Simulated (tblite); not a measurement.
# Run report: C₃H₆F₂OSi, polarizability calculation

The run: polarizability calculation of C₃H₆F₂OSi. Method and program: GFN1-xTB, R-SCC (tblite 0.8.0).

The geometry: force field.

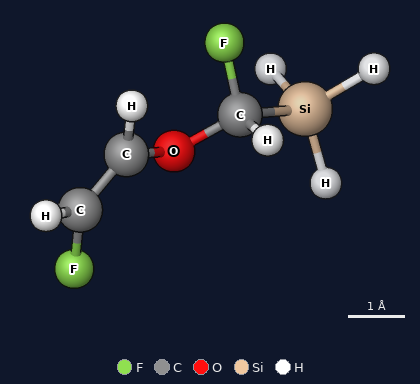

Figure 1. The input geometry (ball-and-stick view, seen at a tilt). Bond lengths as drawn: C–C 1.33 Å, C–F 1.34 to 1.39 Å, C–H 1.07 to 1.15 Å, C–O 1.35 to 1.38 Å, C–Si 1.86 Å and H–Si 1.47 to 1.57 Å.

## Input (calc.py)
```python
"""GFN1-xTB finite-field polarizability"""
import json
import numpy as np
from tblite.interface import Calculator
from tblite.library import ffi
from tblite.interface import symbols_to_numbers

geometry = """
F     -0.926100    -3.169600    -0.181200
C     -0.537000    -2.565700     0.946300
C     -0.332700    -1.255200     1.034300
O     -0.448100    -0.377500     0.009700
C      0.378100     0.726600     0.006600
F      0.170100     1.427300     1.192500
Si     0.213700     1.946400    -1.383100
H     -0.363800    -3.283600     1.717700
H      0.048000    -0.780600     2.007900
H      1.411500     0.366900     0.056400
H      0.449700     1.291100    -2.677000
H      1.182900     3.071600    -1.249000
H     -1.226000     2.567600    -1.466300
"""
lines = [l.split() for l in geometry.strip().splitlines()]
symbols = [l[0] for l in lines]
numbers = np.array(symbols_to_numbers(symbols))
positions = np.array([l[1:4] for l in lines], float) / 0.52917721

def dipole(field):
    calc = Calculator("GFN1-xTB", numbers, positions, charge=0, uhf=0)
    calc.set("verbosity", 0)
    calc.set("accuracy", 0.1)
    calc.add("electric-field", ffi.new("double[3]", list(field)))
    return calc.singlepoint()

F = 0.0005  # field step, atomic units
result = dipole([0.0, 0.0, 0.0])
alpha = np.array([(dipole(F * v).get('dipole') - dipole(-F * v).get('dipole')) / (2 * F) for v in np.eye(3)])
print(f"E = {result.get('energy'):.8f} Eh")
print("polarizability tensor (bohr^3)")
for row in alpha:
    print("".join(f"{v:12.4f}" for v in row))
w = np.linalg.eigvalsh((alpha + alpha.T) / 2)
print("principal values", np.round(w, 3), " isotropic %.3f" % w.mean())
out = {k: np.asarray(result.get(k)).tolist() for k in ("energy", "gradient", "charges", "dipole", "orbital-energies", "orbital-occupations")}
out.update(symbols=symbols, positions=(positions * 0.529177210903).tolist(), alpha=alpha.tolist())
json.dump(out, open("results.json", "w"))
```

Hardware: 1 thread of Intel Xeon @ 2.50GHz (Skylake/Cascade Lake), 189 GiB of memory available, shared host.

Launch command:
```bash
python calc.py
```

## What the program printed
```
E = -26.36360134 Eh
polarizability tensor (bohr^3)
     38.1211      5.5369      1.8185
      5.5369     71.3006     -4.7487
      1.8186     -4.7485     49.8080
principal values [36.701 49.49  73.038]  isotropic 53.077
```

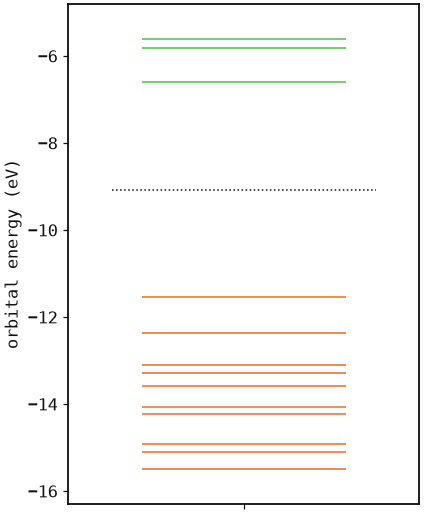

Figure 2. Orbital energies near the frontier; the dotted line parts filled from empty levels, and levels within 0.02 eV of each other stand side by side. Highest filled −11.55 eV, lowest empty −6.60 eV, 4.95 eV apart.

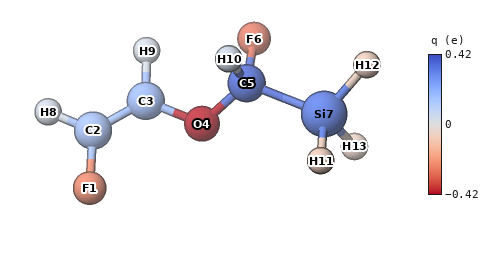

Figure 3. Mulliken charges, as the colour of each atom (ball-and-stick view, seen at a tilt; atoms are numbered from 1 in the order of the input). By element: F −0.29 to −0.24, C +0.16 to +0.35, O −0.40, Si +0.31 and H −0.06 to +0.04 e.

## Key numbers

- outcome: converged
- total energy: −26.363601 hartree
- basis functions: 45
- largest force: 2.558 eV/Å
- HOMO: −11.55 eV
- LUMO: −6.60 eV
- dipole moment: 3.05 D
- wall time: 0.53 s
- peak memory: 0.067 GiB

## Notes

Settings chosen away from the usual ones: displacement.
